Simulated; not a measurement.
Run report: La$_{3}$Eu$_{2}$Au$_{10}$Si$_{10}$, single-point calculation (part 1 of 3)

System: La$_{3}$Eu$_{2}$Au$_{10}$Si$_{10}$ (25 atoms in the cell).
Method: DFT PBE, scalar-relativistic, plane waves, PAW, spin-polarised.

It belongs to a series of runs on one base structure; here: search for the state of the open shells. Figures and captions count atoms from 1; the log counts them from 0 in places.

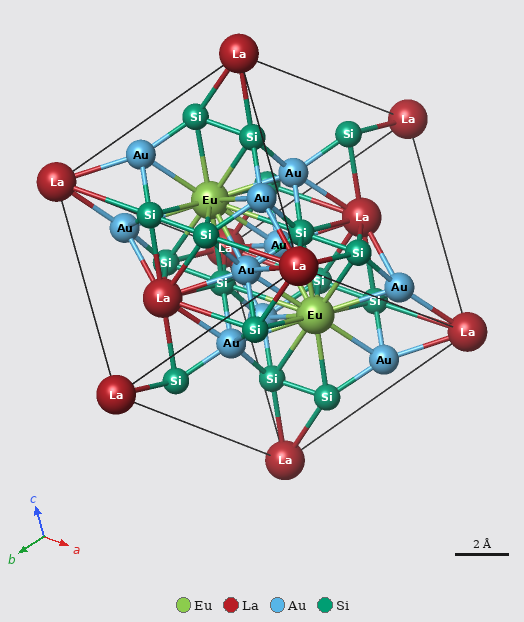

Fig. 1: The structure as given in the input (ball-and-stick view of the cell of the calculation, seen at an oblique angle). An atom can appear more than once, as a periodic image.

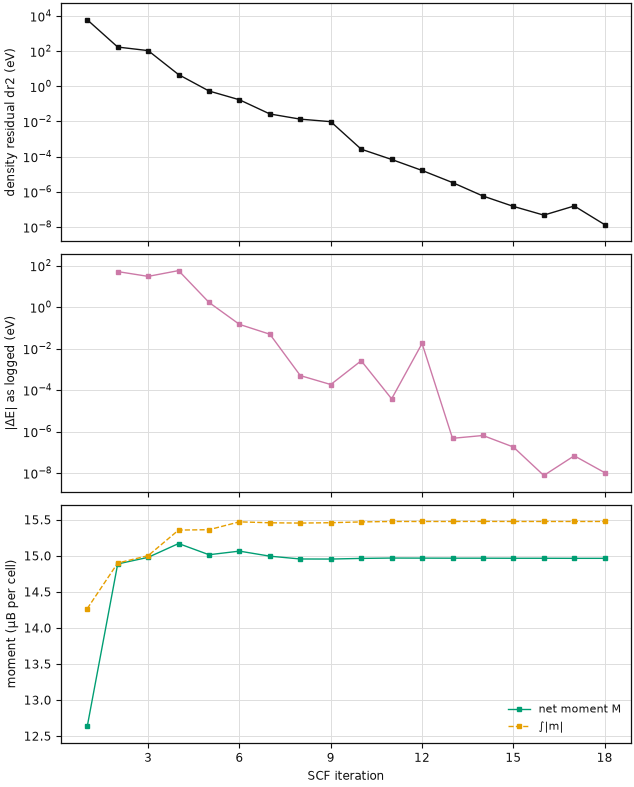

Fig. 2: Convergence of the self-consistent field: density residual dr2, size of the energy change and magnetic moment against the SCF iteration. The residual comes down, with one marked jump up, by a factor of about 3, at step 17. The net moment goes from 12.6 to 15.0 μB per cell.

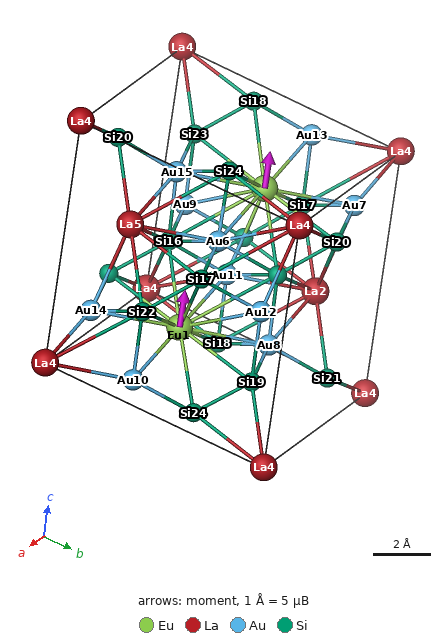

Fig. 3: Magnetic moments of the sites as pink arrows (ball-and-stick view of the cell of the calculation, seen slightly off an axis; atoms are numbered from 1 in the order of the input); small moments hardly show. The run is collinear, so the axis drawn is arbitrary. Site moments: Eu1, Eu3 (6.72 μB). They are counted near the atoms and needn't add up to the moment of the cell.

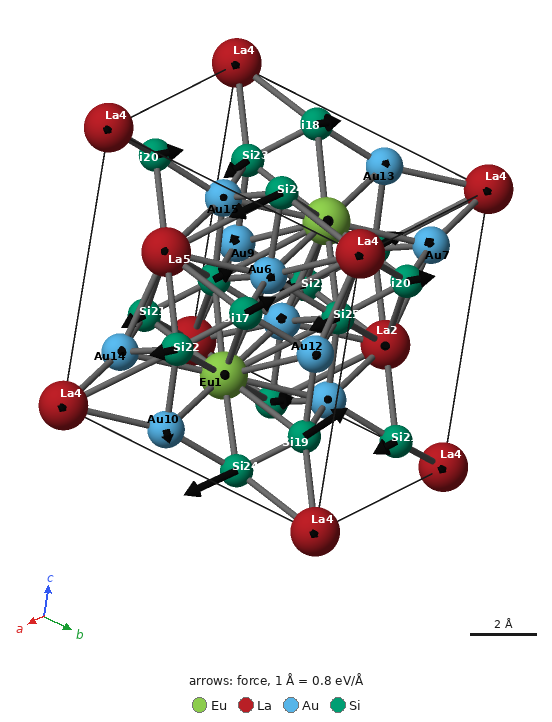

Fig. 4: Forces on the atoms as black arrows (ball-and-stick view of the cell of the calculation, seen slightly off an axis; atoms are numbered from 1 in the order of the input). The largest act on Si24 (1.47 eV/Å); Si19 (1.28 eV/Å); Si17 (0.86 eV/Å); Si25 (0.85 eV/Å), among others. 

The input that produced these results follows, with the program's output.

**Input file**
```yaml
crystal:
  lattice:
    - [-2.1932641896, 6.5797925686, 5.1233291547]
    - [6.5797925686, 2.1932641896, -5.1233291547]
    - [-6.5797925686, -2.1932641896, -5.1233291547]
  atoms:
    - { symbol: Eu, position: [0.5970296682, 0.3968413243, 0.1981730186], spin: 6.0 }
    - { symbol: La, position: [0.2019828458, 0.8015652596, 0.4009027763] }
    - { symbol: Eu, position: [0.4046172662, 0.598225599, 0.8001783496], spin: 6.0 }
    - { symbol: La, position: [0.0014356211, 0.0005752346, 0.004330592] }
    - { symbol: La, position: [0.7996817906, 0.1991433272, 0.5999338629] }
    - { symbol: Au, position: [0.7019818917, 0.5466212598, 0.6507158274] }
    - { symbol: Au, position: [0.293726624, 0.9491390389, 0.8476504599] }
    - { symbol: Au, position: [0.4974441381, 0.7497157104, 0.2468012544] }
    - { symbol: Au, position: [0.1011900458, 0.1509603812, 0.4471316886] }
    - { symbol: Au, position: [0.8972485851, 0.3466432506, 0.050855733] }
    - { symbol: Au, position: [0.2962651869, 0.4481167762, 0.3459263904] }
    - { symbol: Au, position: [0.9041272767, 0.852999994, 0.5540519087] }
    - { symbol: Au, position: [0.0987677103, 0.6468478796, 0.9489630299] }
    - { symbol: Au, position: [0.6958566776, 0.0448746581, 0.1457042379] }
    - { symbol: Au, position: [0.499517847, 0.2477282882, 0.7466157829] }
    - { symbol: Si, position: [0.3995779037, 0.2190270064, 0.416921067] }
    - { symbol: Si, position: [0.0002437414, 0.614452269, 0.6148559256] }
    - { symbol: Si, position: [0.1998883687, 0.417022861, 0.0196477109] }
    - { symbol: Si, position: [0.8029523879, 0.8181995473, 0.2174538815] }
    - { symbol: Si, position: [0.6006919407, 0.0154554535, 0.8192426019] }
    - { symbol: Si, position: [0.3997652509, 0.9838782684, 0.1816180434] }
    - { symbol: Si, position: [0.0005020166, 0.3838699245, 0.380474286] }
    - { symbol: Si, position: [0.202426842, 0.1857418212, 0.7846252785] }
    - { symbol: Si, position: [0.8003155466, 0.5886458443, 0.99018933] }
    - { symbol: Si, position: [0.5981025198, 0.7820054275, 0.5813701533] }
basis:
  ecutwfc: 420
kpoints:
  mp_grid: { grid: [1, 1, 1], shift: [0.0, 0.0, 0.0] }
hamiltonian:
  xc: pbe
scf:
  occupations: { method: gaussian, width: 0.05 }
output:
  forces: true
  stress: true
  eigenvalues: true
  populations: true
  hubbard: { sites: [{ species: Eu, l: f }] }
magnetization:
  spin_polarized: true
```

Launch command:
```bash
dft run input.yaml --threads 8 --pin off --max-ram 14336MiB --backend cpu --events-out ev --progress --plain --runs-dir out
```

**The program's output**
```
Warning: where an SCF of this run starts from atoms to list the orders of its open shells, Eu (sites 0, 2, from 0) starts with 6.32 μB on its 4f shell, in the place of the 6.00 μB that the deck gives it: an open f shell starts with all that it can hold by Hund's first rule. To start from spheres of the given moment, type scf.initial_density.shell_occupations: []
Eu: projections on atomic orbitals take those of the free atom [Kr 4d10] 4f7 5s2 5p6 5d0 6s2, of charge +0.00 (hamiltonian.pseudopotentials.projection_atoms); the dataset's partial waves leave at most 1.0e-3 of an orbital's norm unspanned inside its sphere
La: projections on atomic orbitals take those of the free atom [Kr 4d10] 4f0 5s2 5p6 5d1 6s2, of charge +0.00 (hamiltonian.pseudopotentials.projection_atoms); the dataset's partial waves leave at most 1.9e-5 of an orbital's norm unspanned inside its sphere
Engine: dft, x86_64-unknown-linux-gnu
Pseudopotentials: kind: paw
Pseudopotential: Eu, paw, valence charge 17, recommended cutoff 420 eV (normal), Eu.paw
Pseudopotential: La, paw, valence charge 11, recommended cutoff 420 eV (normal), La.paw
Pseudopotential: Au, paw, valence charge 19, recommended cutoff 420 eV (normal), Au.paw
Pseudopotential: Si, paw, valence charge 4, recommended cutoff 420 eV (normal), Si.paw
Functional definition: PBE
  parameter kappa = 0.804
  parameter beta = 0.06672455060314922
  exchange = pbe_x(kappa = kappa, mu = beta*pi^2/3)
  correlation = pbe_c(beta = beta)
Crystal: 25 atoms, lattice volume = 492.906 Å³
Basis set: ecut = 420 eV, 9677 PW (Γ), exchange–correlation on 120×120×120 points (8 copies of the dense FFT grid, shifted against one another)
Bands: 186, of which v1, the nominal top of the filled ones, is band 149 counted from 1 (148 counted from 0)
Symmetry: 1 space group operations
Space group: P1 (ITA 1), of the structure as read, at distance tolerance 7.9e-5 Å
Magnetic group: BNS 1.1 (UNI 1), of the structure as read, at distance tolerance 7.9e-5 Å
k-points: 1
Non-local potential: Eu, projectors of the file, l = 0: 3, l = 1: 2, l = 2: 2, l = 3: 3
Non-local potential: La, projectors of the file, l = 0: 3, l = 1: 2, l = 2: 2, l = 3: 3
Non-local potential: Au, projectors of the file, l = 0: 3, l = 1: 2, l = 2: 2, l = 3: 1
Non-local potential: Si, projectors of the file, l = 0: 2, l = 1: 2, l = 2: 2
PAW form: soft (Blöchl's): semilocal exchange-correlation on the pseudo side does not see the compensation charge
PAW one-centre angular grid: Eu, 590 points (default); XC on 64 Gauss nodes
PAW one-centre angular grid: La, 590 points (default); XC on 64 Gauss nodes
PAW one-centre angular grid: Au, 590 points (default); XC on 64 Gauss nodes
PAW one-centre angular grid: Si, 110 points (default); XC on 64 Gauss nodes
Initial density: superposition of atomic densities (chi_scale 0.1, normalization cell, long waves kept (reshape's long-wave potential 0.03 eV rms))
Starting moments: Σ|m| = 12 μB on 2 of 25 sites
Initial wavefunctions: pseudopotential atomic-orbital guess
Functional: x = pbe(κ = 0.804, μ = 0.2195149727645171), c = pbe(β = 0.06672455060314922)
```

Time and hardware: the PBE single point behind this (25 atoms in its input) took 4.4 s of wall time on 8 threads of Intel Xeon 6975P-C (Granite Rapids), with a peak memory of 1.1 GiB. The host was shared, so the time is rough. The program was a development build.
